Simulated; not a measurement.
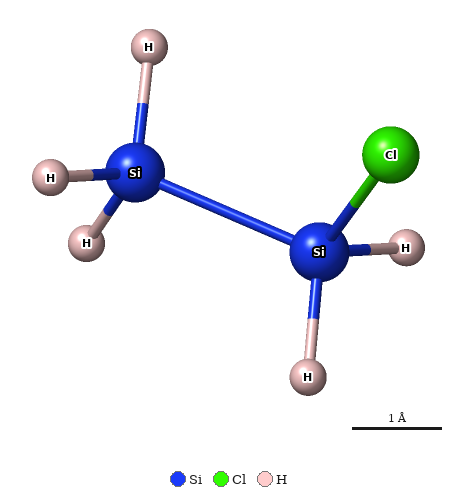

**Figure 1.** The structure (ball-and-stick view, seen at a tilt).

## Frequency calculation of Si₂H₅Cl

System: Si₂H₅Cl, SMILES [SiH3][SiH2]Cl.
Method: B3LYP/6-31G*, RKS.

The geometry was optimised with B3LYP/6-31G*. Figures and captions count atoms from 1; the log counts them from 0 in places.

**The input**
```yaml
crystal:
  periodic: [false, false, false]
  atoms:
    - {symbol: Si, position_ang: [-0.709832, 0.890893, -0.393027]}
    - {symbol: Si, position_ang: [0.579447, -0.936467, 0.327590]}
    - {symbol: Cl, position_ang: [2.477199, -0.287399, 0.928391]}
    - {symbol: H, position_ang: [-2.052342, 0.399797, -0.812279]}
    - {symbol: H, position_ang: [-0.055918, 1.558767, -1.549073]}
    - {symbol: H, position_ang: [-0.876351, 1.871502, 0.711862]}
    - {symbol: H, position_ang: [-0.043841, -1.622276, 1.489345]}
    - {symbol: H, position_ang: [0.773739, -1.931917, -0.758609]}
basis:
  gaussian: {orbitals: "6-31G*"}
hamiltonian: {xc: {name: B3LYP}}
phonons: {temperatures: {t_min: 298.15, t_max: 298.15, t_step: 1}}
```

Launched with:
```bash
dft run input.yaml --threads 1 --pin off --max-ram 3480MiB --events-out events.jsonl --progress --plain --runs-dir runs
```

**What the program printed**
```
Functional definition: B3LYP
  name "B3LYP"
  parameter a0 = 0.2
  parameter ax = 0.72
  parameter ac = 0.81
  exchange = (1 - a0 - ax)*slater_x + ax*b88_x + a0*exact_x
  correlation = (1 - ac)*vwn_rpa_c + ac*lyp_c
702 factors; integrals over basis functions are off by at most 6.4e-4 eV
mean field evaluation 1: about -28360.0283 eV, gradient 1.2e1 eV
mean field evaluation 2: about -28360.3092 eV, gradient 8.5e0 eV
mean field evaluation 4: about -28360.5024 eV, gradient 4.4e-1 eV
mean field evaluation 8: about -28360.5131 eV, gradient 1.4e-2 eV
mean field -28360.51305264 eV, -1042.2296312383 hartree, gradient 1.4e-5 eV, S^2 0.000000; 0 other end points of the search recorded, 0 dependent functions left out
the calculation of the forces begins
reference -28360.51330524 eV, -1042.2296405213 hartree; 25, 25 occupied and 42, 42 virtual orbitals, 702 factors
these checks for a lower state are left out or cut short: stability, starts, cluster_reference, orbital_swaps, neighbouring_geometries, increment
702 factors; integrals over basis functions are off by at most 6.4e-4 eV
mean field evaluation 16: about -28360.5029 eV, gradient 8.7e-2 eV
mean field -28360.51297009 eV, -1042.2296282048 hartree, gradient 1.1e-6 eV, S^2 0.000000; 0 other end points of the search recorded, 0 dependent functions left out
[... from here on the field's lines of each further geometry are left out, up to the last ...]
the calculation of the forces begins
reference -28360.51327230 eV, -1042.2296393106 hartree; 25, 25 occupied and 42, 42 virtual orbitals, 702 factors
these checks for a lower state are left out or cut short: stability, starts, cluster_reference, orbital_swaps, neighbouring_geometries, increment
702 factors; integrals over basis functions are off by at most 6.4e-4 eV
mean field -28360.51301915 eV, -1042.2296300077 hartree, gradient 2.5e-6 eV, S^2 0.000000; 0 other end points of the search recorded, 0 dependent functions left out
the calculation of the forces begins
reference -28360.51327176 eV, -1042.2296392908 hartree; 25, 25 occupied and 42, 42 virtual orbitals, 702 factors
Total energy: -28360.51330524 eV, -1042.2296405213 hartree
Atom 0 at    -0.709832     0.890893    -0.393027 Å, force    -0.000338    -0.000250    -0.000066 eV/Å
Atom 1 at     0.579447    -0.936467     0.327590 Å, force    -0.000939     0.001385    -0.000534 eV/Å
Atom 2 at     2.477199    -0.287399     0.928391 Å, force     0.000537    -0.000037     0.000154 eV/Å
Atom 3 at    -2.052342     0.399797    -0.812279 Å, force     0.000224    -0.000300     0.000086 eV/Å
Atom 4 at    -0.055918     1.558767    -1.549073 Å, force     0.000412    -0.000055    -0.000232 eV/Å
Atom 5 at    -0.876351     1.871502     0.711862 Å, force     0.000082    -0.000044     0.000435 eV/Å
Atom 6 at    -0.043841    -1.622276     1.489345 Å, force     0.000058    -0.000337     0.000024 eV/Å
Atom 7 at     0.773739    -1.931917    -0.758609 Å, force    -0.000036    -0.000362     0.000133 eV/Å
Dipole moment:    -0.368698    -0.057533    -0.126166 e Å
Vibrations: 104.03 124.53 365.94 408.16 517.99 538.08 597.90 714.29 823.15 895.54 942.91 943.23 959.80 2234.17 2249.11 2254.75 2255.82 2266.12 cm⁻¹, zero-point energy 1.189971 eV
```

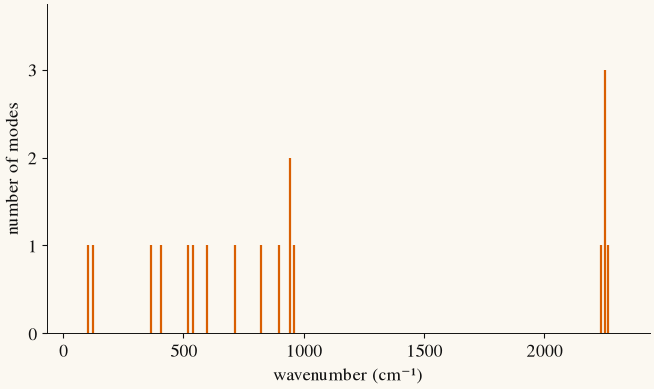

**Figure 2.** Harmonic vibrational wavenumbers from the force constants; neighbouring modes closer than 10 cm⁻¹ are counted in one stick. 18 modes from 104 to 2266 cm⁻¹, none imaginary.

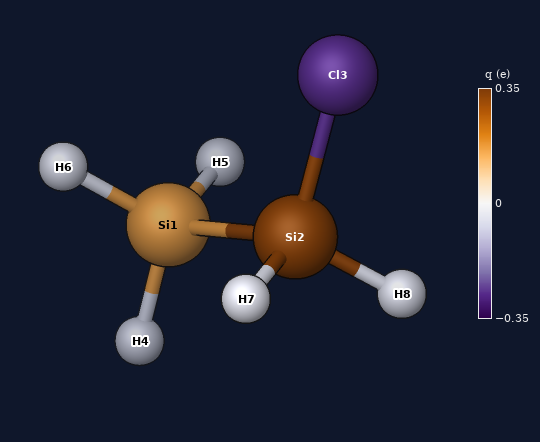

**Figure 3.** Mulliken charges, as the colour of each atom (ball-and-stick view, seen at a tilt; atoms are numbered from 1 in the order of the input; Mulliken charges depend strongly on the basis). By element: Si +0.17 to +0.33, Cl −0.27 and H −0.05 to −0.04 e.

**Summary**

- outcome: converged
- total energy: −1042.229641 hartree
- basis functions: 67
- largest force: 0.002 eV/Å
- zero-point energy: 0.043731 hartree
- dipole moment: 1.89 D
- wavenumbers, lowest and highest: 104 and 2266 cm⁻¹
- hardware: 1 thread of Arm Neoverse V1, 24 GiB of memory available, shared host
- wall time: 94 s
- peak memory: 0.13 GiB
